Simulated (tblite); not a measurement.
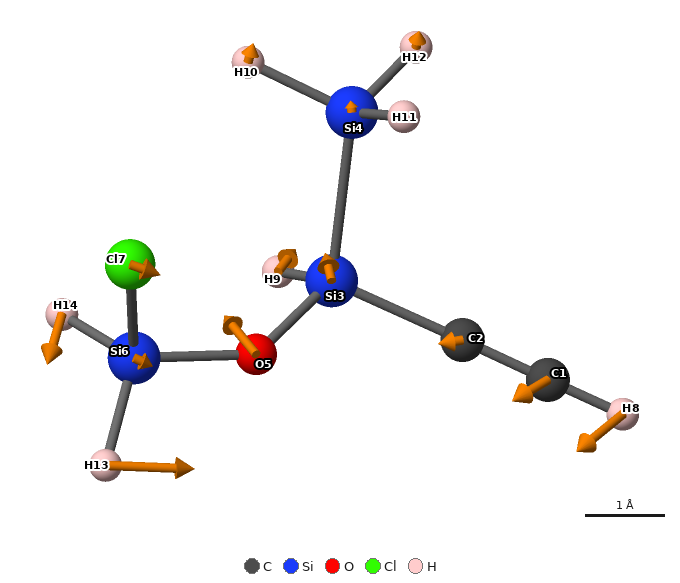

This is a relaxation of C$_{2}$H$_{7}$ClOSi$_{3}$. The starting structure is drawn; orange arrows show the displacements, at their true length. The two geometries are superimposed by the best rigid fit.

A ball-and-stick model, seen at a tilt.

Method: GFN2-xTB geometry optimisation, gas phase (tblite). 

**What did the optimiser do to the structure, and how much energy did it gain?**

The energy falls by 6.70 kcal/mol in 71 geometry steps. The atom that moves furthest after the best rigid fit is H13 (1.15 Å). By element the largest moves are H 1.15 Å, O 0.92 Å, C 0.65 Å, Si 0.49 Å, Cl 0.42 Å. Among the contacts that change: O5–Si6 1.656 → 1.604 Å, Si4–H11 1.496 → 1.467 Å, Si3–Si4 2.338 → 2.309 Å, Si6–Cl7 2.041 → 2.012 Å. Bond angles that change, for instance: Si3–O5–Si6 139.2° → 156.6°, Si4–Si3–H9 107.9° → 120.4°, O5–Si3–H9 107.3° → 100.6°. Among other motions, groups turn about O5–Si6 by about 120°, Si3–O5 by about 115°.

Timing: the GFN2-xTB geometry optimisation behind this (14 atoms in its input) took 1.2 s (wall time) on one thread of Arm Neoverse N1, with a peak memory of 0.18 GiB. The host was shared with other jobs, which can slow a run.
